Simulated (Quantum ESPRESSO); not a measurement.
# Dipole at the next field: honeycomb AlN, 1 layer

**Set-up.** Quantum ESPRESSO 7.5, RPBE, GBRV ultrasoft, PBE files; sawtooth field along the normal with dipole correction, ions clamped, threshold 1e-9 Ry; cell area 8.468 Å².

| field (V/Å) | dipole (e Å a cell) |
| --- | --- |
| 0 | 0.00000 |
| 0.1 | 0.01276 |
| 0.2 | 0.02552 |

To predict: What is the dipole at 0.3 V/Å, and what electrostatic thickness 4πα/A follows from the rows?

**Worked estimate.** The slope is (0.02552 − (0.00000))/0.2 = 0.1276 e Å²/V, so 4πα/A = 180.95 × 0.1276/8.468 = 2.73 Å. Linear response gives p = 0.00000 + 0.1276 × (0.3) = 0.03828 e Å; a parabola through the three rows gives 0.03828.

What the calculation gave: p = 0.03829 e Å. The line misses by 0.0 % of the induced dipole and the parabola by 0.0 %. The response is linear over this range.

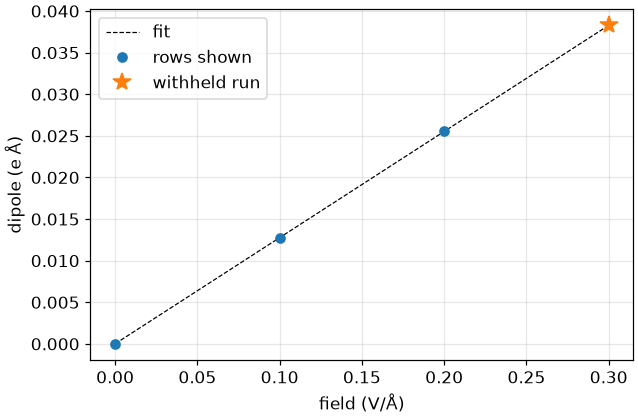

The rows shown, the fit and the withheld run.

Caveats: Electrons alone respond; local and semilocal functionals tend to overscreen.

Measured cost of this study's runs, whether or not they are used above (Quantum ESPRESSO's pw.x, SCF, RPBE, AlN, 2 atoms, k-mesh 12×12×1, cutoff 40 Ry): 4 runs, 15 to 20 s each, on 2 MPI ranks of Arm Neoverse V2, shared host.
